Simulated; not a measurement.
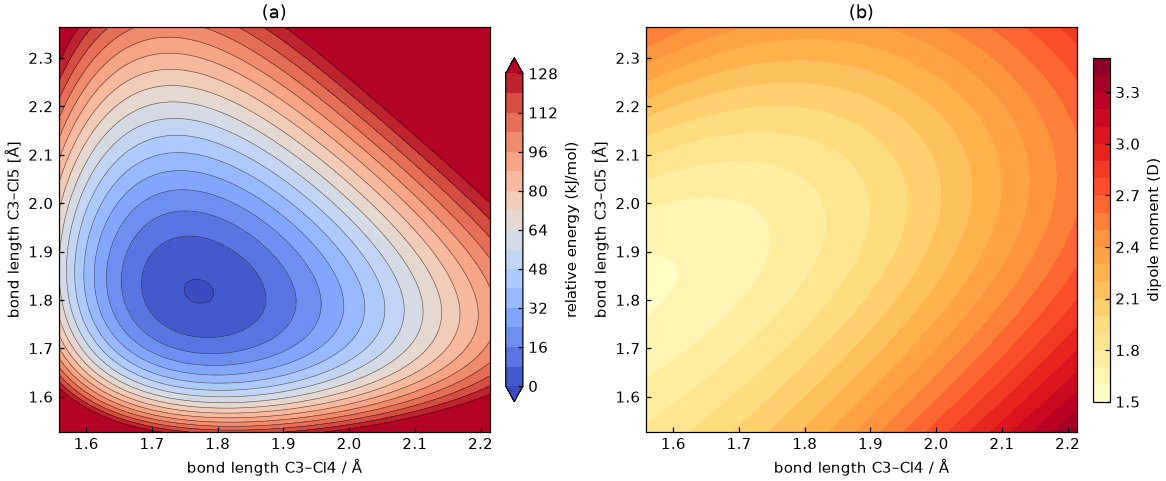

C₂H₂Cl₂S, SMILES S=CC(Cl)Cl. The first coordinate is: bond length C3–Cl4; the second: bond length C3–Cl5. Nothing is relaxed (all other coordinates rigid). The grid has 15 × 15 points. Energies: kJ/mol, counted from the lowest grid point. These are results of an electronic-structure code, RKS PBE-D4/def2-SVP, not measurements.

Panel (a) is the energy and panel (b) the computed dipole moment on the same grid.

In the figure: filled contours, one colour for all values above the top of the scale. Between grid points the surface is interpolated.

How does the dipole moment vary over the map, and what is it at the lowest grid point?

Answer. Leaving out the highest fifth of the energies, it runs from 1.58 D at bond length C3–Cl4 = 1.558 Å, bond length C3–Cl5 = 1.825 Å to 3.11 D at bond length C3–Cl4 = 2.214 Å, bond length C3–Cl5 = 1.646 Å. At the lowest grid point, bond length C3–Cl4 = 1.792 Å, bond length C3–Cl5 = 1.825 Å, it is 1.80 D.

Run time: the run behind this (7 atoms in its input) needed 20 min (wall time) on one thread of Arm Neoverse N1. Command: `dft run input.yaml --threads 1 --pin off --max-ram 2560MiB --backend cpu --events-out ev --progress --plain --runs-dir out`. The host was shared, and the program was a development build.
